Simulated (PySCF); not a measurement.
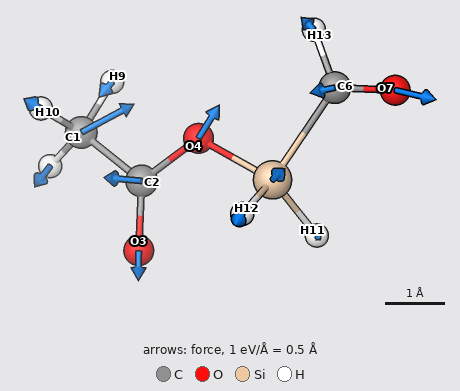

Starting geometry of C3H6O3Si with the computed forces as blue arrows. Style: ball-and-stick. Shown at a tilt.

The start comes from GFN2-xTB. Its atoms were then displaced at random by about 0.01 Å.

Level of theory: PySCF 2.14.0, density-fitted response routines, PBE0-D3(BJ)/def2-SVP geometry optimisation, gas phase. 

> Is this structure relaxed? If not, where do the atoms go?

It isn't relaxed: the largest force vector, on a C atom, is 2.08 eV/Å. The final displacements have little in common with the starting forces (cosine between the two patterns 0.05). Over 12 geometry steps the energy falls by 0.164 eV. The largest move after the best rigid fit is that of an H atom, 0.51 Å. By element the largest moves are H 0.51 Å, O 0.25 Å, C 0.13 Å, Si 0.10 Å. Near-neighbour distances that change, for instance: H–Si 1.439 → 1.485 Å, C–O 1.308 → 1.343 Å, C–H 1.066 → 1.095 Å, C–H 1.124 → 1.100 Å. Bond angles that change, for instance: C–O–Si 121.3° → 116.0°, O–Si–C 99.5° → 102.8°, Si–C–O 122.5° → 119.5°. Among other motions, groups turn about C–C by about 25°.

Time and hardware: the PBE0-D3(BJ)/def2-SVP geometry optimisation behind this (13 atoms in its input) took 87 s on one thread of Arm Neoverse V1, with a peak memory of 0.55 GiB. The host was shared with other jobs, which can slow a run.
